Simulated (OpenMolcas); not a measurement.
# GeSiH4O2 (SMILES [OH][Ge][O][SiH3]), step by step

We compute the energy (HF/ANO-RCC-MB), then a single-point energy (CASSCF(2,2)/ANO-RCC-VDZP), then an energy scan (CASPT2(2,2)/ANO-RCC-VDZP), then the energy along one coordinate (SC-NEVPT2(2,2)/ANO-RCC-VDZP), then the energy along one coordinate (MC-PDFT[tPBE](2,2)/ANO-RCC-VDZP) of GeSiH4O2. 

The results are computed with OpenMolcas 26.06.

### 1 The structure to begin with

GeSiH4O2: 8 atoms, total charge 0, spin state singlet. SMILES: `[OH][Ge][O][SiH3]`. The shape is that of a PBE0-D4/def2-TZVP optimisation. This is one conformer, not always the lowest.

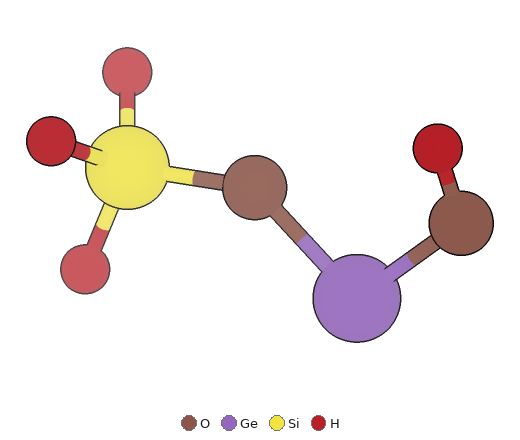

The structure, seen from a chosen angle (oxygen brown, germanium purple, silicon yellow, hydrogen red).

### 2 The energy at HF/ANO-RCC-MB (DKH2) (run 1)

input.xyz

```xyz
8

O      1.410100     2.505300     0.149500
Ge     1.623900     0.902600    -0.581400
O      0.084300     0.200200     0.031000
Si    -0.715100    -1.229100    -0.056600
H      0.587200     2.577300     0.646600
H     -2.046000    -1.018000    -0.682500
H      0.048600    -2.214700    -0.872700
H     -0.900800    -1.780800     1.310300
```

step1.input

```
* GeH4O2Si Hartree-Fock

&GATEWAY
 Coord=input.xyz
 Basis=ANO-RCC-MB
 Group=NoSym

&SEWARD

&SCF
 PrOrbitals=0

&LOCALISATION
 Occupied
 Freeze
 Pipek-Mezey

&LOCALISATION
 FileOrb=$Project.LocOrb
 Virtual
 Pipek-Mezey
```

Command:

```bash
$ export MOLCAS_MEM=1860
$ pymolcas step1.input > step1.log
```

The log of the run (excerpt; [...] marks lines left out):

```text
--- Start Module: gateway ---
[...]
--- Stop Module: gateway /rc=_RC_ALL_IS_WELL_ ---
[...]
      Basis functions           41
[...]
       Convergence after  11 Iterations
[...]
::    Total SCF energy                              -2538.5577137146
[...]
      Total spin, S                                     0.0000000000
[...]
      Total electronic charge=   66.000000
      Total            charge=   -0.000000
[...]
      Dipole Moment (debye):
      Origin of the operator (angstrom)=    0.8817    0.5304   -0.2992
                   X= -2.7804E-01               Y= -1.3036E+00               Z= -3.3723E-01           Total=  1.3749E+00
      Quadrupole Moment (debye*angstrom):
[...]
--- Start Module: localisation ---
[...]
--- Stop Module: localisation /rc=_RC_ALL_IS_WELL_ ---
--- Start Module: localisation ---
[...]
--- Stop Module: localisation /rc=_RC_ALL_IS_WELL_ ---
[...]
```

It took 4.2 s on 1 thread of Intel Xeon 6975P-C (Granite Rapids), shared host; peak memory 0.41 GiB.

### 3 A single-point energy at CASSCF(2,2)/ANO-RCC-VDZP (DKH2, RICD fitting) (run 2)

input.xyz is that of step 2.

step2.inp

```
>>> EXPORT MOLCAS_PRINT=2

&gateway
  coord = input.xyz
  basis = ANO-RCC-MB
  group = NoSym

&seward

&rasscf
  fileorb = $CurrDir/step1.LocOrb
  alter = 2
  1 26 33
  1 34 41
  spin = 1
  nactel = 2 0 0
  inactive = 32
  ras2 = 2
  orblisting = Nothing
>>> COPY $Project.RunFile RUNFIL1
>>> COPY $Project.RasOrb INPORB

&gateway
  coord = input.xyz
  basis = ANO-RCC-VDZP
  group = NoSym
  ricd

&seward
>>> COPY $Project.RunFile RUNFIL2

&expbas

&rasscf
  fileorb = $Project.ExpOrb
  spin = 1
  nactel = 2 0 0
  inactive = 32
  ras2 = 2
  orblisting = Nothing
  orbappear = Compact
```

Command:

```bash
$ export MOLCAS_MEM=1860
$ pymolcas step2.inp > step2.log
```

The log of the run (excerpt; [...] marks lines left out):

```text
--- Start Module: gateway ---
[...]
      Basis functions           41
[...]
      Number of active orbitals                  2
[...]
      Spin quantum number                      0.0
[...]
      Active orbitals                            2
[...]
      Number of CSFs                             3
[...]
      Number of root(s) required                 1
[...]
      Convergence after 11 iterations
[...]
      printout of CI-coefficients larger than  0.05 for root  1
      energy=   -2538.576496
      conf/sym  11     Coeff  Weight
             1  20   0.99453 0.98910
             3  02  -0.10442 0.01090
      Natural orbitals and occupation numbers for root  1
      sym 1:   1.978191   0.021809
      ************************************************************************************************************************
      *                                                    Final results                                                     *
[...]
::    RASSCF root number  1 Total energy:  -2538.57649590
[...]
      Basis functions           93
[...]
      Convergence after 17 iterations
[...]
::    RASSCF root number  1 Total energy:  -2538.89447692
[...]
      Total electronic charge=   66.000000
      Total            charge=   -0.000000
[...]
```

It took 12 s on 1 thread of Intel Xeon 6975P-C (Granite Rapids), shared host; peak memory 0.41 GiB.

### 4 An energy scan at CASPT2(2,2)/ANO-RCC-VDZP (DKH2, RICD fitting, ipea shift 0.25 Eh, pt2 variant SS) (run 3)

step3.input

```
* GeH4O2Si CASPT2
>>> COPY $CurrDir/step2.RasOrb $Project.RasOrb
>>> ForEach K in (1, 2, 3, 4, 5, 6, 7, 8, 9)

&GATEWAY
  COORD=$CurrDir/point$K.xyz
  BASIS=ANO-RCC-VDZP
  GROUP=NoSym
  RICD

&SEWARD

&RASSCF
  FILEORB=$Project.RasOrb
  SPIN=1
  NACTEL=2 0 0
  INACTIVE=32
  RAS2=2
  ORBLISTING=Nothing
  ORBAPPEAR=Compact

&CASPT2
  IMAGINARY=0.2
  FROZEN=16
>>> EndDo
```

Command:

```bash
$ export MOLCAS_MEM=1860
$ pymolcas step3.input > step3.log
```

The log of the run:

```text
--- Start Module: gateway ---

                                              &GATEWAY

                       available to each process: 1.9 GB of memory, 1 thread

++    Symmetry information:
      ---------------------

                    Character Table for C1

                             E
                    a        1  x, y, xy, Rz, z, xz, Ry, yz, Rx, I
--

++    Basis set information:
      ----------------------

      Basis set label: O.ANO-RCC...3S2P1D.

      Electronic valence basis set:
      ------------------
      Associated Effective Charge   8.000000 au
      Associated Actual Charge      8.000000 au
      Nuclear Model: Point charge

      Shell  nPrim  nBasis  Cartesian Spherical Contaminant
         s      14       3        X
         p       9       2        X
         d       4       1                 X

      Basis set label: GE.ANO-RCC...5S4P2D.

      Electronic valence basis set:
      ------------------
      Associated Effective Charge  32.000000 au
      Associated Actual Charge     32.000000 au
      Nuclear Model: Point charge

      Shell  nPrim  nBasis  Cartesian Spherical Contaminant
         s      20       5        X
         p      17       4        X
         d      11       2                 X

      Basis set label: O.ANO-RCC...3S2P1D.

      Electronic valence basis set:
      ------------------
      Associated Effective Charge   8.000000 au
      Associated Actual Charge      8.000000 au
      Nuclear Model: Point charge

      Shell  nPrim  nBasis  Cartesian Spherical Contaminant
         s      14       3        X
         p       9       2        X
         d       4       1                 X

      Basis set label: SI.ANO-RCC...4S3P1D.

      Electronic valence basis set:
      ------------------
      Associated Effective Charge  14.000000 au
      Associated Actual Charge     14.000000 au
      Nuclear Model: Point charge

      Shell  nPrim  nBasis  Cartesian Spherical Contaminant
         s      17       4        X
         p      12       3        X
         d       5       1                 X

      Basis set label: H.ANO-RCC...2S1P.

      Electronic valence basis set:
      ------------------
      Associated Effective Charge   1.000000 au
      Associated Actual Charge      1.000000 au
      Nuclear Model: Point charge

      Shell  nPrim  nBasis  Cartesian Spherical Contaminant
         s       8       2        X
         p       4       1        X
--

++    Molecular structure info:
      -------------------------

                    ************************************************
                    **** Cartesian Coordinates / bohr, angstrom ****
                    ************************************************

     Center  Label                x              y              z                     x              y              z
        1      O1               2.509721       4.747892       0.376135              1.328087       2.512476       0.199042
        2      GE2              2.913744       1.719227      -1.005066              1.541887       0.909776      -0.531858
        3      O3               0.004322       0.391884       0.152202              0.002287       0.207376       0.080542
[... 4 lines of this table left out ...]
        8      H8              -1.857247      -3.351664       2.569729             -0.982813      -1.773624       1.359842

                    ***************************************
                    *    InterNuclear Distances / bohr    *
                    ***************************************

               1 O1            2 GE2           3 O3            4 SI4           5 H5            6 H6
    1 O1       0.000000
    2 GE2      3.353171        0.000000
    3 O3       5.030107        3.400860        0.000000
    4 SI4      8.129051        6.062011        3.099158        0.000000
    5 H5       1.640282        4.259573        4.735295        7.740429        0.000000
    6 H6       9.458168        7.829738        4.829451        2.807760        8.840260        0.000000
    7 H7       9.482015        6.623210        4.873035        2.816050        9.531395        4.572831
    8 H8       9.459654        7.826586        4.829495        2.807546        8.844281        4.576337

               7 H7            8 H8
    7 H7       0.000000
    8 H8       4.572637        0.000000

                    *******************************************
                    *    InterNuclear Distances / angstrom    *
                    *******************************************

               1 O1            2 GE2           3 O3            4 SI4           5 H5            6 H6
    1 O1       0.000000
    2 GE2      1.774422        0.000000
    3 O3       2.661818        1.799658        0.000000
    4 SI4      4.301708        3.207878        1.640004        0.000000
    5 H5       0.868000        2.254069        2.505810        4.096058        0.000000
    6 H6       5.005047        4.143319        2.555635        1.485802        4.678064        0.000000
    7 H7       5.017666        3.504852        2.578699        1.490189        5.043797        2.419838
    8 H8       5.005833        4.141651        2.555659        1.485689        4.680192        2.421693

               7 H7            8 H8
    7 H7       0.000000
    8 H8       2.419735        0.000000

[... 153 lines left out ...]
      Convergence after 12 iterations
[... 12 lines left out ...]
      conf/sym  11     Coeff  Weight
[... 14 lines left out ...]
      RASSCF energy for state  1                  -2538.88208366
[... 42 lines left out ...]
      Dipole Moment (debye):
[... 121 lines left out ...]
      Imaginary shift                            0.20
[... 49 lines left out ...]
      Total energy:           -2539.6041815236
[... 308 lines left out ...]
                                         RASSCF iterations: Energy and convergence statistics
[... 22 lines left out ...]
      energy=   -2538.894476
[... 11 lines left out ...]
++    Final optimization conditions:
[... 17 lines left out ...]
      Von Neumann Entropy (Root   1) =  0.07726
[... 108 lines left out ...]
 ###    WARNING: User changed nr of frozen orbitals.                         ###
[... 89 lines left out ...]
      Reference energy:       -2538.8944759607
[... 246 lines left out ...]
      Nuclear repulsion energy =  339.17755738
[... 90 lines left out ...]
      printout of CI-coefficients larger than  0.05 for root  1
[... 9 lines left out ...]
      *                                                    Final results                                                     *
[... 19 lines left out ...]
::    RASSCF root number  1 Total energy:  -2538.88845110
[... 97 lines left out ...]
      Spin density orbitals for root   1 are written to the SPDORB.1 file
[... 99 lines left out ...]
  FINAL CASPT2 RESULT:
[... 30 lines left out ...]
::    CASPT2 Root  1     Total energy:  -2539.61305262
[... 304 lines left out ...]
      Note: transformation to natural orbitals
[... 8 lines left out ...]
      Natural orbitals and occupation numbers for root  1
[... 20 lines left out ...]
      Final state energy(ies):
[... 99 lines left out ...]
      Natural orbitals for root   1 are written to the RASORB.1 file
[... 72 lines left out ...]
 Compute H0 matrices for state    1
[... 34 lines left out ...]
      Reference weight:           0.82645
[... 320 lines left out ...]
      Convergence after 14 iterations
[... 12 lines left out ...]
      conf/sym  11     Coeff  Weight
[... 14 lines left out ...]
      RASSCF energy for state  1                  -2538.82534576
[... 42 lines left out ...]
      Dipole Moment (debye):
[... 121 lines left out ...]
      Imaginary shift                            0.20
[... 50 lines left out ...]
      Total energy:           -2539.5486885993
[... 309 lines left out ...]
                                         RASSCF iterations: Energy and convergence statistics
[... 22 lines left out ...]
      energy=   -2538.784338
[... 11 lines left out ...]
++    Final optimization conditions:
[... 17 lines left out ...]
      Von Neumann Entropy (Root   1) =  0.45323
[... 108 lines left out ...]
 ###    WARNING: User changed nr of frozen orbitals.                         ###
[... 87 lines left out ...]
      Reference energy:       -2538.7843381555
[... 244 lines left out ...]
      Nuclear repulsion energy =  335.66659532
[... 90 lines left out ...]
      printout of CI-coefficients larger than  0.05 for root  1
[... 9 lines left out ...]
      *                                                    Final results                                                     *
[... 19 lines left out ...]
::    RASSCF root number  1 Total energy:  -2538.75329064
[... 96 lines left out ...]
      Spin density orbitals for root   1 are written to the SPDORB.1 file
[... 97 lines left out ...]
  FINAL CASPT2 RESULT:
[... 28 lines left out ...]
::    CASPT2 Root  1     Total energy:  -2539.46439281
[... 303 lines left out ...]
      Note: transformation to natural orbitals
[... 8 lines left out ...]
      Natural orbitals and occupation numbers for root  1
[... 20 lines left out ...]
      Final state energy(ies):
[... 98 lines left out ...]
      Natural orbitals for root   1 are written to the RASORB.1 file
[... 72 lines left out ...]
 Compute H0 matrices for state    1
[... 33 lines left out ...]
      Reference weight:           0.82943
[... 316 lines left out ...]
      Convergence after 11 iterations
[... 12 lines left out ...]
      conf/sym  11     Coeff  Weight
[... 14 lines left out ...]
      RASSCF energy for state  1                  -2538.72945000
[... 42 lines left out ...]
      Dipole Moment (debye):
[... 47 lines left out ...]
      NBO located      1.000 non-bonded electrons on atom GE2
      NBO located      1.000 non-bonded electrons on atom GE2
      NBO located      1.000 non-bonded electrons on atom GE2
      NBO located      1.000 non-bonded electrons on atom GE2
      NBO located      1.000 non-bonded electrons on atom GE2
      NBO located      1.000 non-bonded electrons on atom O3
      NBO located      1.011 non-bonded electrons on atom O3
      NBO located      0.998 non-bonded electrons on atom SI4
      NBO located      1.001 non-bonded electrons on atom SI4
      NBO located      1.000 non-bonded electrons on atom SI4
      NBO located      0.999 non-bonded electrons on atom SI4
      NBO located      1.000 non-bonded electrons on atom SI4
      The remaining   12.489 electrons are to be considered as diffuse
--

--

      Average orbitals are written to the RASORB file
      Natural orbitals for root   1 are written to the RASORB.1 file
      Spin density orbitals for root   1 are written to the SPDORB.1 file

--- Stop Module: rasscf /rc=_RC_ALL_IS_WELL_ ---
--- Module rasscf spent 2 seconds ---

--- Start Module: caspt2 ---

                                              &CASPT2

                       available to each process: 1.9 GB of memory, 1 thread

 ###############################################################################
 ###    WARNING: User changed nr of frozen orbitals.                         ###
 ###############################################################################

++    Wave function specifications:
      -----------------------------

      Number of closed shell electrons          32
      Number of electrons in active shells       2
      Max number of holes in RAS1 space          0
      Max number of electrons in RAS3 space      0
      Number of inactive orbitals               16
      Number of active orbitals                  2
      Number of secondary orbitals              59
      Spin quantum number                      0.0
      State symmetry                             1
      Number of CSFs                             3
      Number of CASSCF root(s) available         1
      CASPT2 state passed to geometry opt.       1
      A file JOBMIX will be created
      This is a CASSCF or RASSCF reference function
--

++    Orbital specifications:
      -----------------------

      Symmetry species                           1
                                                 a
      Frozen orbitals                           16
      Inactive orbitals                         16
      Active orbitals                            2
      Secondary orbitals                        59
      Deleted orbitals                           0
      Number of basis functions                 93
--

++    CASPT2 specifications:
      ----------------------

      Type of calculation                        SS-CASPT2
      Fock operator                              state-specific
      IPEA shift                                 0.25
      Real shift                                 0.00
      Imaginary shift                            0.20
      The input orbitals will be transformed to quasi-canonical
--

--------------------------------------------------------------------------------
 Estimated memory requirements:
  POLY3 :                   250070
  RHS:                      755156
  SIGMA :                   731440
  PRPCTL:                        0
 Available workspace:    232485612

++ CASPT2 computation for group   1

********************************************************************************
 Multi-State initialization phase begins for group   1
--------------------------------------------------------------------------------
********************************************************************************
 Compute H0 matrices for state    1
--------------------------------------------------------------------------------
--------------------------------------------------------------------------------
 H0 matrices have been computed.

********************************************************************************
  CASPT2 EQUATION SOLUTION
--------------------------------------------------------------------------------

  Total nr of CASPT2 parameters:
   Before reduction:      603341
   After  reduction:      593472

 Variance of |WF0>:       3.2899929102

 The contributions to the second order correlation energy in atomic units.
-----------------------------------------------------------------------------------------------------------------------------
  IT.      VJTU        VJTI        ATVX        AIVX        VJAI        BVAT        BJAT        BJAI        TOTAL       RNORM
-----------------------------------------------------------------------------------------------------------------------------
   1    -0.000000   -0.000050   -0.000000   -0.009729   -0.013958   -0.000116   -0.043805   -0.626810   -0.694467    0.001858
   2    -0.000000   -0.000050   -0.000000   -0.009775   -0.013964   -0.000116   -0.043894   -0.626832   -0.694632    0.000321
   3    -0.000000   -0.000050   -0.000000   -0.009778   -0.013964   -0.000116   -0.043898   -0.626832   -0.694639    0.000071
   4    -0.000000   -0.000050   -0.000000   -0.009777   -0.013964   -0.000116   -0.043894   -0.626831   -0.694632    0.000008
   5    -0.000000   -0.000050   -0.000000   -0.009777   -0.013964   -0.000116   -0.043894   -0.626831   -0.694632    0.000001
-----------------------------------------------------------------------------------------------------------------------------

  FINAL CASPT2 RESULT:

      Reference energy:       -2538.7294499995
      E2 (Non-variational):      -0.6946324053
      Shift correction:          -0.0032672257
      E2 (Variational):          -0.6978996310
      Total energy:           -2539.4273496305
      Residual norm:              0.0000001809
      Reference weight:           0.83140

      Contributions to the CASPT2 correlation energy
      Active & Virtual Only:         -0.0001164699
      One Inactive Excited:          -0.0536711436
      Two Inactive Excited:          -0.6408447918

++ Denominators, etc.
--------------------------------------------------------------------------------------------------------------
 Report on small energy denominators, large coefficients, and large energy contributions.
CASE  SYMM ACTIVE-MIX  NON-ACTIVE INDICES          DENOMINATOR     RHS VALUE       COEFFICIENT     CONTRIBUTION
VJTU     1  Mu1.0001  In1.032                       0.25676552     -0.00000012     -0.00529632      0.00000000
ATVX     1  Mu1.0001  Se1.035                       0.29175540      0.00000001     -0.00000011     -0.00000000
BJAIP    1  Se1.035 In1.029 Se1.035 In1.029         1.12113062      0.02919603     -0.02523842     -0.00073686
BJAIP    1  Se1.035 In1.032 Se1.035 In1.032         0.88540034      0.03581132     -0.03864756     -0.00138402
--

   (Skipping property calculation,
    use PROP keyword to activate)
--

  Total CASPT2 energies:
::    CASPT2 Root  1     Total energy:  -2539.42734963

  A NEW JOBIPH FILE NAMED 'JOBMIX' IS PREPARED.
********************************************************************************
--- Stop Module: caspt2 /rc=_RC_ALL_IS_WELL_ ---

>>> END FOREACH

.##################.
.# Happy landing! #.
.##################.

    Timing: Wall=70.88 User=64.00 System=6.67
```

Run time: 71 s. Hardware: 1 thread of Intel Xeon 6975P-C (Granite Rapids), shared host; peak memory 0.24 GiB.

The scan, from its lowest point:

| H5–O1 (Å) | energy (kJ/mol) |
| --- | --- |
| 0.868 | 36.6 |
| 0.964 | 0.0 |
| 1.060 | 13.3 |
| 1.205 | 76.3 |
| 1.398 | 182.3 |
| 1.639 | 302.2 |
| 1.928 | 403.6 |
| 2.314 | 472.0 |
| 2.892 | 500.9 |

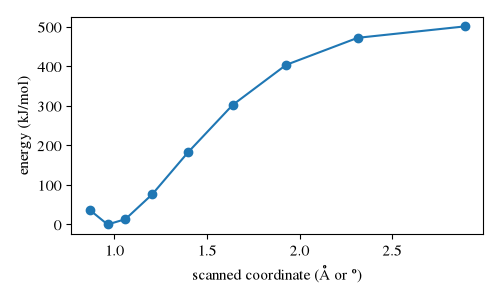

Energy along the scan.

(Part 1 of 3 ends here.)
